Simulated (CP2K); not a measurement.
# C2H7AlOSi (SMILES OC1[CH2][AlH][SiH2]1): AM1

What is the vertical ionisation energy of C2H7AlOSi at AM1? 

The calculation is run with CP2K 2026.2.

6 further runs of the same task are left out: 5 that didn't finish, 1 set aside as unsound or not needed.

**1. Starting point**

C2H7AlOSi: 12 atoms, total charge 0, spin state singlet. As SMILES, `OC1[CH2][AlH][SiH2]1`. Geometry: a rough force-field guess. This is one conformer, not always the lowest.

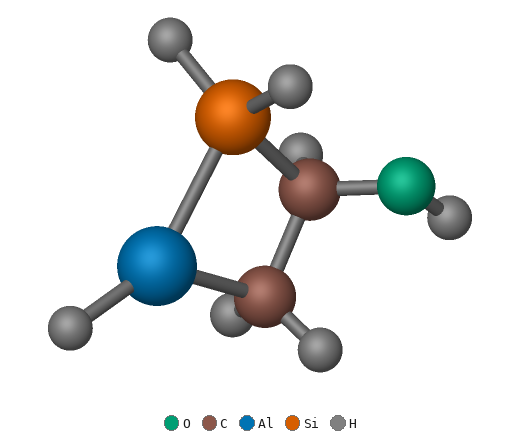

The structure, seen from a chosen angle (oxygen teal, carbon brown, aluminium blue, silicon orange, hydrogen grey).

**2. Energy and forces at AM1**

Input file job.inp:

```
&GLOBAL
   PROJECT_NAME job
   RUN_TYPE ENERGY_FORCE
   PRINT_LEVEL MEDIUM
&END GLOBAL

&FORCE_EVAL
   METHOD QS
   &DFT
      &QS
         METHOD AM1
         EPS_DEFAULT 1.0E-10
         &SE
            &COULOMB
               CUTOFF [angstrom] 50
               RC_RANGE [angstrom] 0
            &END COULOMB
            &EXCHANGE
               CUTOFF [angstrom] 50
               RC_RANGE [angstrom] 0
            &END EXCHANGE
         &END SE
      &END QS
      &POISSON
         PERIODIC NONE
         POISSON_SOLVER ANALYTIC
      &END POISSON
      &SCF
         SCF_GUESS ATOMIC
         EPS_SCF 1.0E-06
         MAX_SCF 100
         ADDED_MOS 2
         &DIAGONALIZATION
            ALGORITHM STANDARD
         &END DIAGONALIZATION
         &MIXING
            METHOD DIRECT_P_MIXING
            ALPHA 0.4
         &END MIXING
      &END SCF
      &PRINT
         &MOMENTS
            PERIODIC F
            REFERENCE COM
            MAX_MOMENT 1
         &END MOMENTS
         &MO ON
            ENERGIES T
            OCCUPATION_NUMBERS T
            NDIGITS 6
            &EACH
               QS_SCF 0
            &END EACH
            ADD_LAST NUMERIC
         &END MO
         &HIRSHFELD OFF
         &END HIRSHFELD
      &END PRINT
   &END DFT
   &SUBSYS
      &CELL
         ABC 16.4 17.3 15.4
         PERIODIC NONE
      &END CELL
      &COORD
         UNIT bohr
         O      0.0536682     3.5770626     0.3178519
         C      0.3615046     1.1529219     1.0531444
         C     -2.1108241    -0.4295347     0.7664729
         Al    -0.7942519    -2.9829327    -1.7634924
         Si     2.5732401    -0.4438967    -1.2341801
         H     -0.9690516     4.5204139     1.6948954
         H      1.2028107     1.0709078     3.0127904
         H     -2.4802655    -1.3214855     2.5966727
         H     -3.6575649     0.7192298     0.1354934
         H     -1.9239302    -5.4125536    -3.2287861
         H      3.1575434     1.1241981    -3.3831767
         H      4.7324411    -1.6788327     0.0963760
      &END COORD
      &TOPOLOGY
         &CENTER_COORDINATES
         &END CENTER_COORDINATES
      &END TOPOLOGY
   &END SUBSYS
   &PRINT
      &FORCES ON
      &END FORCES
   &END PRINT
&END FORCE_EVAL
```

Started as:

```
$ OMP_NUM_THREADS=1 cp2k.psmp -i job.inp -o job.out
```

Log:

```text
CP2K| version string:                                       CP2K version 2026.2
[...]
 GLOBAL| Method name                                                        CP2K
[...]
 GLOBAL| Run type                                                   ENERGY_FORCE
[...]
                             - Atoms:                                         12
[...]
                             - Spherical basis functions:                     27
[...]
 Number of electrons:                                                         28
[...]
     1 P_Mix/Diag. 0.40E+00    0.0     0.78166077       -22.7218675012 -2.27E+01
[...]
    18 DIIS/Diag.  0.27E-06    0.0     0.00000051       -29.5720913758 -1.75E-11
  *** SCF run converged in    18 steps ***
  Core-core repulsion energy [eV]:                           1906.39254664682448
  Core Hamiltonian energy [eV]:                             -1250.77452546679501
  Two-electron integral energy [eV]:                        -2920.63110209572551
  Electronic energy [eV]:                                   -2711.09007651465799
  Total energy [eV]:                                         -804.69752986783328
  Atomic reference energy [eV]:                               804.29510077194175
  Heat of formation [kcal/mol]:                                -9.28023615002621
[...]
 SE_DIPOLE| Moment [Debye]          0.28257323       0.72450541      -0.99552592
 SE_DIPOLE| Derivative [a.u.]       0.00000000       0.00000000       0.00000000
 ENERGY| Total FORCE_EVAL ( QS ) energy [hartree]            -29.572091375793079
 FORCES| Atomic forces [hartree/bohr]
 FORCES|   Atom     x               y               z               |f|
 FORCES|      1 -3.05195933E-02  8.74425639E-02  1.40783008E-02   9.36794861E-02
 FORCES|      2 -6.51400734E-03 -6.66507878E-02  1.01954085E-02   6.77399894E-02
 FORCES|      3  5.56991594E-02 -1.89218348E-02 -7.84741397E-03   5.93465593E-02
 FORCES|      4 -5.27238032E-02 -2.67270330E-02 -1.74273553E-03   5.91368823E-02
 FORCES|      5  3.41113652E-02  5.69546576E-03  9.55832889E-03   3.58801508E-02
 FORCES|      6  2.20584512E-02 -2.26266707E-02 -3.25352277E-02   4.53550718E-02
 FORCES|      7 -7.29762572E-03 -4.58187678E-03  1.17269006E-04   8.61758017E-03
 FORCES|      8 -8.28189475E-03 -8.57075752E-03  5.86200863E-03   1.32819731E-02
 FORCES|      9 -1.83815506E-02  9.33921489E-03 -9.39683848E-03   2.26583960E-02
 FORCES|     10  1.30147085E-02  3.50806416E-02  2.29720368E-02   4.39061332E-02
 FORCES|     11  5.05408338E-03  3.43395548E-03 -4.88790509E-03   7.82479554E-03
 FORCES|     12 -6.21929291E-03  7.08711897E-03 -6.37323187E-03   1.13809026E-02
 FORCES| Sum    -4.02455846E-16  8.11850587E-16  1.11022302E-16
[...]
```

Run time: 0.28 s. Hardware: 1 thread of Arm Neoverse V1, shared host.

**3. The doublet cation**

Input file calc.inp:

```
&GLOBAL
  PROJECT calc
  RUN_TYPE ENERGY_FORCE
  PRINT_LEVEL MEDIUM
&END GLOBAL
&FORCE_EVAL
  METHOD QUICKSTEP
  &DFT
    CHARGE 1
    MULTIPLICITY 2
    SPIN_POLARIZED T
    &QS
      METHOD AM1
      EPS_DEFAULT 1.0E-10
      &SE
        &COULOMB
          CUTOFF [angstrom] 50
          RC_RANGE [angstrom] 0
        &END COULOMB
        &EXCHANGE
          CUTOFF [angstrom] 50
          RC_RANGE [angstrom] 0
        &END EXCHANGE
      &END SE
    &END QS
    &POISSON
      PERIODIC NONE
      POISSON_SOLVER ANALYTIC
    &END POISSON
    # SCF settings
    &SCF
      SCF_GUESS ATOMIC
      EPS_SCF 1.0E-06
      MAX_SCF 30
      &OT
        MINIMIZER DIIS
        PRECONDITIONER FULL_SINGLE_INVERSE
      &END OT
      &OUTER_SCF
        EPS_SCF 1.0E-06
        MAX_SCF 8
      &END OUTER_SCF
    &END SCF
    # extra output
    &PRINT
      &MOMENTS
        PERIODIC F
        REFERENCE COM
        MAX_MOMENT 1
      &END MOMENTS
      &MO_CUBES
        NLUMO 1
        NHOMO -1
        WRITE_CUBE F
      &END MO_CUBES
      &HIRSHFELD OFF
      &END HIRSHFELD
    &END PRINT
  &END DFT
  &SUBSYS
    # box in angstrom
    &CELL
      ABC 16.4 17.3 15.4
      PERIODIC NONE
    &END CELL
    &COORD
      UNIT bohr
      O      0.0536682     3.5770626     0.3178519
      C      0.3615046     1.1529219     1.0531444
      C     -2.1108241    -0.4295347     0.7664729
      Al    -0.7942519    -2.9829327    -1.7634924
      Si     2.5732401    -0.4438967    -1.2341801
      H     -0.9690516     4.5204139     1.6948954
      H      1.2028107     1.0709078     3.0127904
      H     -2.4802655    -1.3214855     2.5966727
      H     -3.6575649     0.7192298     0.1354934
      H     -1.9239302    -5.4125536    -3.2287861
      H      3.1575434     1.1241981    -3.3831767
      H      4.7324411    -1.6788327     0.0963760
    &END COORD
    &TOPOLOGY
      &CENTER_COORDINATES
      &END CENTER_COORDINATES
    &END TOPOLOGY
  &END SUBSYS
  # extra output
  &PRINT
    &FORCES ON
    &END FORCES
  &END PRINT
&END FORCE_EVAL
```

Started as:

```
$ OMP_NUM_THREADS=1 cp2k.psmp -i calc.inp > calc.out 2>&1
```

Log, shortened:

```text
CP2K| version string:                                       CP2K version 2026.2
[...]
 GLOBAL| Method name                                                        CP2K
[...]
 GLOBAL| Run type                                                   ENERGY_FORCE
[...]
                             - Atoms:                                         12
[...]
                             - Spherical basis functions:                     27
[...]
 Number of electrons:                                                         14
[...]
     1 OT DIIS     0.80E-01    0.0     0.15316303       -23.9511806964 -2.40E+01
[...]
    16 OT DIIS     0.80E-01    0.0     0.00000093       -29.2444894902 -3.10E-10
  *** SCF run converged in    16 steps ***
  Core-core repulsion energy [eV]:                           1906.39254664682448
  Core Hamiltonian energy [eV]:                             -1232.61988923966669
  Two-electron integral energy [eV]:                        -2939.11137322989089
  Electronic energy [eV]:                                   -2702.17557585461236
  Total energy [eV]:                                         -795.78302920778765
  Atomic reference energy [eV]:                               804.29510077194175
  Heat of formation [kcal/mol]:                               196.29304900598416
[...]
 SE_DIPOLE| Moment [Debye]          1.34356798       3.69235166      -0.19023446
 SE_DIPOLE| Derivative [a.u.]       0.00000000       0.00000000       0.00000000
 *** WARNING in qs_scf_post_se.F:140 :: Printing of MO cube files not ***
 *** implemented for Semi-Empirical method.                           ***
 ENERGY| Total FORCE_EVAL ( QS ) energy [hartree]            -29.244489490382065
[...]
```

Run time: 1.4 s. Hardware: 1 thread of Arm Neoverse V1, shared host.

**4. What came out**

Level: AM1.

| quantity | value |
| --- | --- |
| singlet C2H7AlOSi: total energy | -29.57209 Eh |
| singlet C2H7AlOSi: dipole moment | 1.26 D |
| singlet C2H7AlOSi: HOMO energy | -9.24 eV |
| singlet C2H7AlOSi: LUMO energy | -1.51 eV |
| singlet C2H7AlOSi: HOMO–LUMO gap | 7.73 eV |
| singlet C2H7AlOSi: heat of formation at this unrelaxed shape | -9.3 kcal/mol |
| singlet C2H7AlOSi: largest force on an atom | 4.817 eV/Å |
| doublet cation: total energy | -29.24449 Eh |
| doublet cation: heat of formation at this unrelaxed shape | 196.3 kcal/mol |
| doublet cation: largest force on an atom | 5.221 eV/Å |
| vertical ionisation energy (to the doublet cation) | 8.915 eV |

In words: Removing an electron at fixed nuclei costs 8.91 eV (860 kJ/mol). The largest force (singlet C2H7AlOSi) is 4.82 eV/Å: the shape isn't a stationary point for this species at this level.
